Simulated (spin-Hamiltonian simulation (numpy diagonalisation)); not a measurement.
# Two EPR spectra of an arsenic-centred radical

Both are simulated powder spectra of an arsenic-centred radical at 9.3 GHz, from spin Hamiltonians that differ in one respect. The hyperfine coupling to ⁷⁵As was multiplied by 0.60: A⊥(⁷⁵As) = 1577 MHz and A∥(⁷⁵As) = 2159 MHz before, A⊥(⁷⁵As) = 946 MHz and A∥(⁷⁵As) = 1295 MHz after.

For spectrum 1: spin S = 1/2; g = 2.0125; A⊥(⁷⁵As) = 1577 MHz and A∥(⁷⁵As) = 2159 MHz.

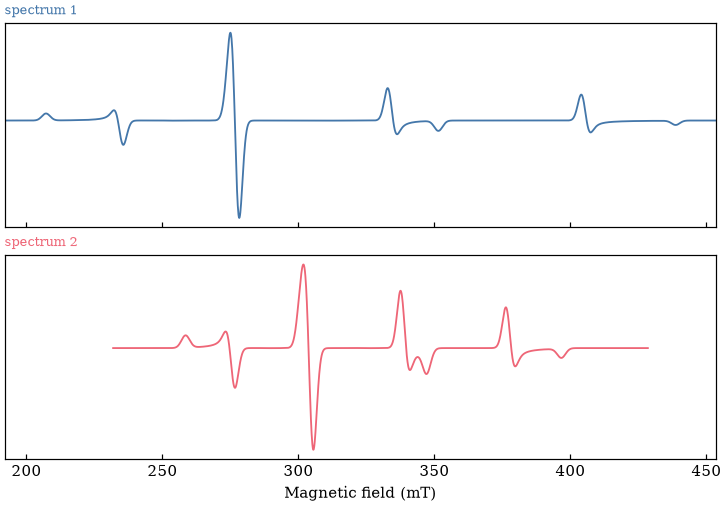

The splitting of the lines shrinks with the coupling.
